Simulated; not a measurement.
## Run report: Ge, single-point calculation

The run: single-point calculation of Ge (Cmme, 6 atoms in the cell). Method and program: DFT, PBE, plane waves, PAW, spin-polarised.

The structure was made by a generator, so it may or may not be a known phase.

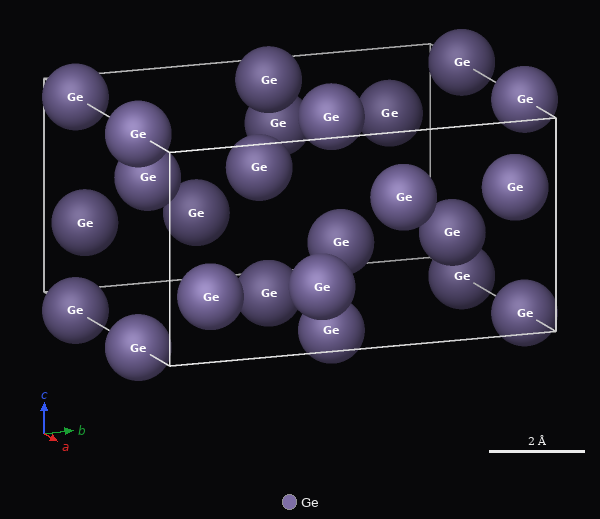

**Figure 1.** The input geometry (spheres-only view of the cell 2 times as large as that of the calculation, set on its symmetry axes, seen slightly off an axis).

Input
```yaml
crystal:
  lattice:
    - [3.6732239211, -4.4009258947, 0.0]
    - [3.6732239211, 4.4009258947, 0.0]
    - [0.0, 0.0, 4.6586513918]
  atoms:
    - { symbol: Ge, position: [0.6056953506, 0.3943046494, 0.3075526175] }
    - { symbol: Ge, position: [0.8943046494, 0.1056953506, 0.3075526175] }
    - { symbol: Ge, position: [0.3943046494, 0.6056953506, 0.6924473825] }
    - { symbol: Ge, position: [0.1056953506, 0.8943046494, 0.6924473825] }
    - { symbol: Ge, position: [0.75, 0.75, 0.0] }
    - { symbol: Ge, position: [0.25, 0.25, 0.0] }
basis:
  ecutwfc: 420
kpoints:
  mp_grid: { grid: [8, 8, 8] }
hamiltonian:
  xc: pbe
scf:
  occupations: { method: cold, width: 0.01 }
output:
  forces: true
  eigenvalues: true
  stress: true
magnetization:
  spin_polarized: true
```

Run as:
```bash
dft run input.yaml --threads 1 --pin off --max-ram 2560MiB --backend cpu --events-out ev --progress --plain --runs-dir out
```

Log
```
Engine: dft, aarch64-unknown-linux-gnu
Pseudopotentials: kind: paw
Pseudopotential: Ge, paw, valence charge 14, recommended cutoff 420 eV (normal), Ge.paw
Functional definition: PBE
  parameter kappa = 0.804
  parameter beta = 0.06672455060314922
  exchange = pbe_x(kappa = kappa, mu = beta*pi^2/3)
  correlation = pbe_c(beta = beta)
Crystal: 6 atoms, lattice volume = 150.620 Å³
Basis set: ecut = 420 eV, 2985 PW (Γ), exchange–correlation on 80×80×64 points (8 copies of the dense FFT grid, shifted against one another)
Bands: 51, of which v1, the nominal top of the filled ones, is band 42 counted from 1 (41 counted from 0)
Symmetry: 8 space group operations
Space group: Cmme (ITA 67), of the structure as read, at distance tolerance 5.3e-5 Å
k-points: 105 of 512
Non-local potential: Ge, projectors of the file, l = 0: 2, l = 1: 2, l = 2: 3, l = 3: 1
PAW form: soft (Blöchl's): semilocal exchange-correlation on the pseudo side does not see the compensation charge
PAW one-centre angular grid: Ge, 590 points (default); XC on 64 Gauss nodes
Initial density: superposition of atomic densities (chi_scale 0.1, normalization cell)
Initial wavefunctions: pseudopotential atomic-orbital guess
Functional: x = pbe(κ = 0.804, μ = 0.2195149727645171), c = pbe(β = 0.06672455060314922)
iter 1 solved again at ethr=1.51e-3 eV; its pass at ethr=3.10e-3 eV (dr2=1.27e0 eV) is discarded
SCF iter   1: F=—  HF=-25768.715168 eV  |F-HF|=—  |Δ(HF+E_count)|=         —  Δρ=1.42e-2 (↑1.42e-2 ↓1.42e-2)  dr2=1.29e0  dr2_m=0.00e0  M=0.000 μB ∫|m|=0.000 μB  β_m=0.30  ethr=1.51e-3  ⟨swp⟩=1.3  Hψ=23921  notcnv=0
preconditioner: auto → Kerker (q_TF=auto, 2.475 Å⁻¹)  [metal: Δε(μ)=0.014 eV  Ē_g=22.068 eV  σ=0.010 eV  W_gap=0.47  n_scr=34 (ndim 8)  ℏωp=27.7 eV  f_vac=0.043  D(μ)=1.14/eV (n_scr^D=4)]
spin=Collinear: Kerker preconditioning applied to the charge; magnetization (m = ρ↑ − ρ↓) channel mixes plain (no charge-response kernel on spin).
SCF iter   2: F=—  HF=-25765.430635 eV  |F-HF|=—  |Δ(HF+E_count)|=    2.47e0  S|Δr|=    2.19e0  Δρ=1.67e-2 (↑1.67e-2 ↓1.46e-2)  dr2=4.86e-1  dr2_m=2.42e-1  M=3.364 μB ∫|m|=3.364 μB  ethr=1.51e-3  ⟨swp⟩=1.0  Hψ=5355  notcnv=0
Mixer restart at iter 2: flushing history
SCF iter   3: F=—  HF=-25768.252814 eV  |F-HF|=—  |Δ(HF+E_count)|=         —  Δρ=1.79e-2 (↑1.56e-2 ↓1.79e-2)  dr2=8.63e-1  dr2_m=2.16e-1  M=0.171 μB ∫|m|=0.245 μB  β_m=0.30  ethr=5.79e-4  ⟨swp⟩=3.5  Hψ=16891  notcnv=0
SCF iter   4: F=—  HF=-25768.409607 eV  |F-HF|=—  |Δ(HF+E_count)|=   1.57e-1  S|Δr|=    0.00e0  Δρ=1.36e-2 (↑1.16e-2 ↓1.36e-2)  dr2=5.99e-1  dr2_m=1.10e-1  M=0.133 μB ∫|m|=0.184 μB  β_m=0.65  ethr=5.79e-4  ⟨swp⟩=1.2  Hψ=11615  notcnv=0  defer=56
SCF iter   5: F=—  HF=-25768.509606 eV  |F-HF|=—  |Δ(HF+E_count)|=   1.00e-1  S|Δr|=    0.00e0  Δρ=2.20e-3 (↑2.20e-3 ↓1.61e-3)  dr2=5.05e-2  dr2_m=1.09e-3  M=-0.030 μB ∫|m|=0.036 μB  β_m=0.82  ethr=5.79e-4  ⟨swp⟩=2.6  Hψ=14057  notcnv=0  defer=56
Mixer restart at iter 5: flushing history
SCF iter   6: F=—  HF=-25768.511919 eV  |F-HF|=—  |Δ(HF+E_count)|=         —  Δρ=9.34e-4 (↑9.34e-4 ↓9.34e-4)  dr2=1.19e-2  dr2_m=0.00e0  M=0.000 μB ∫|m|=0.000 μB  β_m=0.82  ethr=6.01e-5  ⟨swp⟩=5.0  Hψ=13876  notcnv=0  defer=297
SCF iter   7: F=—  HF=-25768.513186 eV  |F-HF|=—  |Δ(HF+E_count)|=   1.27e-3  S|Δr|=    0.00e0  Δρ=6.46e-4 (↑6.46e-4 ↓6.46e-4)  dr2=4.84e-3  dr2_m=0.00e0  M=0.000 μB ∫|m|=0.000 μB  β_m=0.77  ethr=1.42e-5  ⟨swp⟩=2.0  Hψ=11255  notcnv=0  defer=296
SCF iter   8: F=—  HF=-25768.513489 eV  |F-HF|=—  |Δ(HF+E_count)|=   3.03e-4  S|Δr|=    0.00e0  Δρ=4.33e-4 (↑4.33e-4 ↓4.33e-4)  dr2=3.21e-3  dr2_m=0.00e0  M=0.000 μB ∫|m|=0.000 μB  β_m=0.89  ethr=5.76e-6  ⟨swp⟩=2.0  Hψ=10118  notcnv=0  defer=296
SCF iter   9: F=—  HF=-25768.515195 eV  |F-HF|=—  |Δ(HF+E_count)|=   1.71e-3  S|Δr|=    0.00e0  Δρ=1.12e-4 (↑1.12e-4 ↓1.12e-4)  dr2=2.43e-4  dr2_m=0.00e0  M=0.000 μB ∫|m|=0.000 μB  β_m=0.94  ethr=3.83e-6  ⟨swp⟩=2.0  Hψ=6972  notcnv=0  defer=296
SCF iter  10: F=—  HF=-25768.515397 eV  |F-HF|=—  |Δ(HF+E_count)|=   2.02e-4  S|Δr|=    0.00e0  Δρ=1.95e-5 (↑1.95e-5 ↓1.95e-5)  dr2=5.63e-6  dr2_m=0.00e0  M=0.000 μB ∫|m|=0.000 μB  β_m=0.97  ethr=2.89e-7  ⟨swp⟩=2.0  Hψ=6937  notcnv=0  defer=296
SCF iter  11: F=—  HF=-25768.515402 eV  |F-HF|=—  |Δ(HF+E_count)|=   4.94e-6  S|Δr|=    0.00e0  Δρ=1.01e-5 (↑1.01e-5 ↓1.01e-5)  dr2=8.79e-7  dr2_m=0.00e0  M=0.000 μB ∫|m|=0.000 μB  β_m=0.84  ethr=6.70e-9  ⟨swp⟩=2.0  Hψ=9370  notcnv=0  defer=296
SCF iter  12: F=—  HF=-25768.515402 eV  |F-HF|=—  |Δ(HF+E_count)|=   1.94e-7  S|Δr|=    0.00e0  Δρ=4.51e-6 (↑4.51e-6 ↓4.51e-6)  dr2=2.31e-7  dr2_m=0.00e0  M=0.000 μB ∫|m|=0.000 μB  β_m=0.92  ethr=1.05e-9  ⟨swp⟩=2.0  Hψ=9473  notcnv=0  defer=296
SCF iter  13: F=-25768.515402 eV  HF=-25768.515402 eV  |F-HF|=7.18e-9  |Δ(HF+E_count)|=   4.87e-8  S|Δr|=    0.00e0  Δρ=1.13e-6 (↑1.13e-6 ↓1.13e-6)  dr2=2.02e-8  dr2_m=0.00e0  M=0.000 μB ∫|m|=0.000 μB  ethr=1.19e-10  ⟨swp⟩=8.7  Hψ=21331  notcnv=0
SCF 1 converged in 13 iterations: F = -25768.515402 eV  dr2 = 2.02e-8
  greatest PAW one-centre occupation: 0.998 electrons in one spin orbital (limit 2), on the Ge atom at site 2 (counted from 0), in its partial waves of l = 2
```

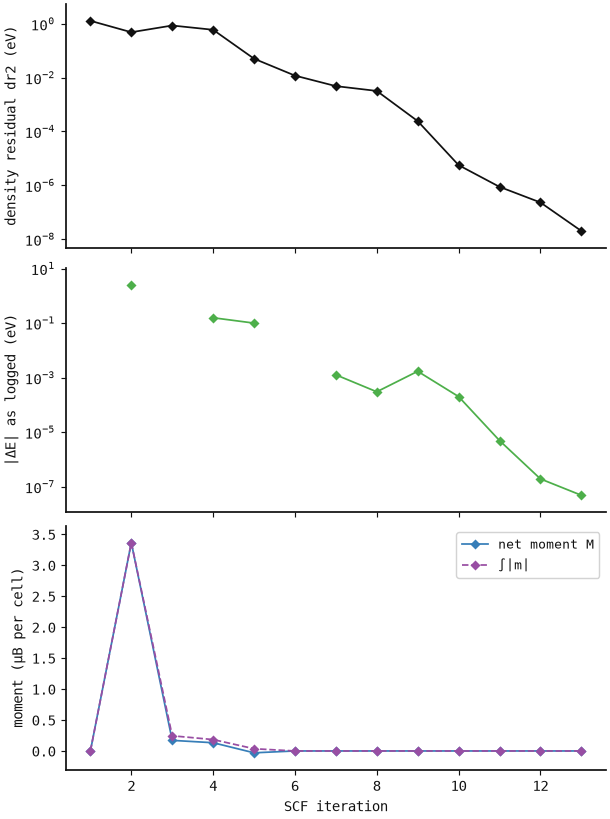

**Figure 2.** Convergence of the self-consistent field: density residual dr2, size of the energy change and magnetic moment against the SCF iteration. The residual falls almost steadily, with no more than small rises. The net moment starts and ends at 0.0 μB per cell, with excursions between 0.0 and 3.4 on the way, and ∫|m| falls to zero.

```
this state was not tested for a lower state beside it, because cold or Methfessel-Paxton smearing, or corrected tetrahedra, fill the levels in a way that the test cannot read (fill_not_monotonic; see scf.lower_state_search)
SCF converged after 13 iterations
Magnetization: 0.0000 μB (42.0000 up, 42.0000 down)
Absolute magnetization: 0.0000 μB (∫|ρ↑−ρ↓|)
Spin contamination: 0.0000 ħ² per cell (⟨S²⟩ above its minimum at these occupations)
Per-site moments (μB) at R_I (Å): [(0.0, 1.0346671726573762), (0.0, 1.0346671726573762), (0.0, 1.034667172657376), (0.0, 1.0346671726573762), (0.0, 1.034667172657376), (0.0, 1.034667172657376)]
Free energy (F): -25768.515402 eV
Harris-Foulkes:  -25768.515402 eV  (|F-HF|=7.18e-9)
Internal energy: -25768.515385 eV  (E = F + TS)
E sigma→0 (E₀):  -25768.515397 eV
Entropy (-TS):   -0.000017 eV (-0.003 meV/atom)
Fermi energy:    7.098532 eV
--- Per-component energies (eV) ---
  E_band       = -995.397009
  E_kinetic    = 663.148715
  E_local      = -15562.057532  (includes V_loc(G=0)·N_el)
  E_nonlocal   = 2504.801743
  E_hartree    = 6824.521162
  E_xc         = -450.957604
  E_vxc        = -384.080907  (∫ρ·V_xc dr)
  E_paw        = -12113.043697  (= ΣΔE_a)
  E_vpaw       = -1866.252728  (= ΣTr[D̂ρ^β])
  E_aug_tail   = 0.001715  (compensation charges beyond the density's cutoff)
  E_ewald      = -7634.929889
  E_smearing   = -0.000017  (= −TS)
  E_closure    = 0.000000  (closes the sum)
  Σ components = -25768.515402   (vs F -25768.515402, Δ=0.00e0)
--- Forces (eV/Å), atoms counted from 1 ---
  atom   1  Ge    -0.00000000    -0.00676857    -0.00437042
  atom   2  Ge    -0.00000000     0.00676857    -0.00437042
  atom   3  Ge    -0.00000000     0.00676857     0.00437042
  atom   4  Ge    -0.00000000    -0.00676857     0.00437042
  atom   5  Ge     0.00000000     0.00000000    -0.00000000
  atom   6  Ge     0.00000000     0.00000000     0.00000000
  max |Σ_I F_I| component: 5.55e-17 eV/Å
--- Stress (GPa, compression-positive) ---
        0.001781       0.000000       0.000000
        0.000000       0.055043       0.000000
        0.000000       0.000000      -0.030727
  P = ⅓ Tr σ = 0.0087 GPa (0.087 kbar)
--- Band table (eV; the first three rows and the last of 210) ---
  k-point 0 ↑: bands = ["-17.5397", "-17.5392", "-17.5323", "-17.4680", "-17.4658", "-17.4652", "-17.4549", "-17.4398", "-17.4351", "-17.4266", "-17.4153", "-17.4057", "-17.3980", "-17.3974", "-17.3769", "-17.3676", "-17.3631", "-17.3334", "-17.3276", "-17.3249", "-17.2878", "-17.2623", "-17.2622", "-17.2546", "-17.2331", "-17.2296", "-17.2281", "-17.2075", "-17.1921", "-17.1705", "-5.0343", "-2.0218", "-1.2049", "-1.1944", "1.2367", "1.8289", "4.2000", "4.3340", "4.6136", "5.2028", "5.4426", "5.8829", "8.2276", "8.5083", "9.0362", "9.2398", "9.5979", "11.1606", "11.3241", "11.8268", "12.3410"]
  k-point 1 ↑: bands = ["-17.5388", "-17.5387", "-17.5292", "-17.4724", "-17.4697", "-17.4668", "-17.4549", "-17.4402", "-17.4375", "-17.4263", "-17.4103", "-17.4017", "-17.3967", "-17.3932", "-17.3757", "-17.3689", "-17.3651", "-17.3406", "-17.3277", "-17.3199", "-17.2855", "-17.2622", "-17.2608", "-17.2546", "-17.2343", "-17.2297", "-17.2284", "-17.2077", "-17.1959", "-17.1706", "-4.9450", "-1.9240", "-1.4386", "-1.1441", "1.2188", "1.6108", "3.9989", "4.4040", "5.0794", "5.1668", "5.3887", "5.4807", "8.3668", "8.6996", "9.0480", "9.1695", "9.7383", "10.6903", "11.6485", "11.7734", "11.8649"]
  k-point 2 ↑: bands = ["-17.5365", "-17.5362", "-17.5223", "-17.4836", "-17.4736", "-17.4699", "-17.4553", "-17.4448", "-17.4414", "-17.4253", "-17.4060", "-17.3943", "-17.3913", "-17.3830", "-17.3722", "-17.3699", "-17.3693", "-17.3459", "-17.3355", "-17.3111", "-17.2801", "-17.2625", "-17.2578", "-17.2547", "-17.2383", "-17.2298", "-17.2289", "-17.2085", "-17.2053", "-17.1707", "-4.6835", "-2.0253", "-1.6348", "-1.0131", "1.0256", "1.2399", "3.8493", "4.5483", "4.5978", "5.0498", "5.5632", "6.0519", "7.8319", "8.1871", "8.9911", "9.8573", "10.2675", "10.8719", "11.0937", "11.1930", "12.7827"]
  k-point 104 ↓: bands = ["-17.5481", "-17.5194", "-17.5136", "-17.4803", "-17.4710", "-17.4627", "-17.4584", "-17.4463", "-17.4405", "-17.4293", "-17.4191", "-17.3885", "-17.3842", "-17.3830", "-17.3817", "-17.3783", "-17.3722", "-17.3593", "-17.3221", "-17.3115", "-17.2671", "-17.2659", "-17.2546", "-17.2524", "-17.2516", "-17.2366", "-17.2193", "-17.2164", "-17.2134", "-17.1566", "-3.2542", "-2.4055", "-2.0325", "-1.7981", "-1.1035", "2.4903", "2.8856", "3.0425", "5.9148", "6.7488", "6.7566", "6.8500", "7.8007", "9.4602", "9.5717", "10.0123", "10.6395", "10.9155", "11.5792", "11.9324", "12.0009"]
```

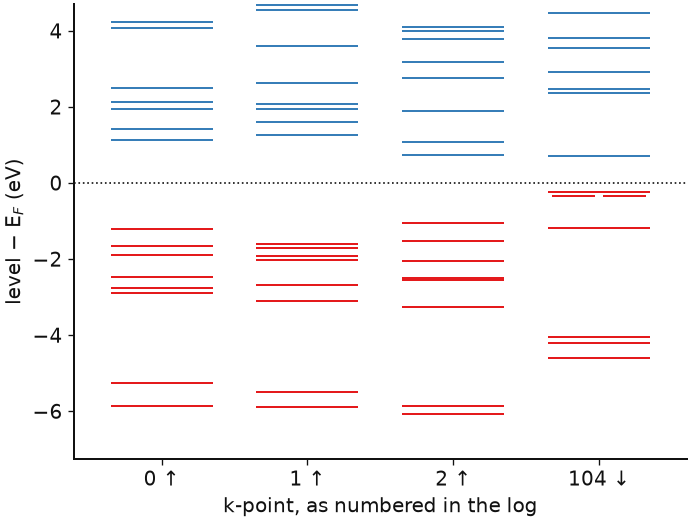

**Figure 3.** Kohn–Sham levels near the Fermi level (dotted) at the few k-points that the log prints; levels within 0.02 eV of each other stand side by side. The system is metallic on the full mesh.

Results in brief

```tsv
quantity	value
outcome	converged
space group (tolerance 0.01 Å)	Cmme (67)
electrons treated	84
free energy	−25768.5154 eV
Fermi energy	7.099 eV
gap on the k-point mesh	none (metallic)
net moment of the cell	0.00 μB
integrated absolute moment	0.00 μB
pressure	0.01 GPa
largest force (length of the vector)	0.008 eV/Å
hardware	1 thread of Arm Neoverse V1, 24 GiB of memory available, shared host
wall time	84 s
peak memory	1.1 GiB
```

Remarks

Settings chosen away from the usual ones: magnetization set to {"spin_polarized": true}; scf.occupations.method set to cold (from gaussian); scf.occupations.width set to 0.01 (from 0.1). Warnings of the run: spin is on but no starting moments are given; the state was not tested for a lower one.
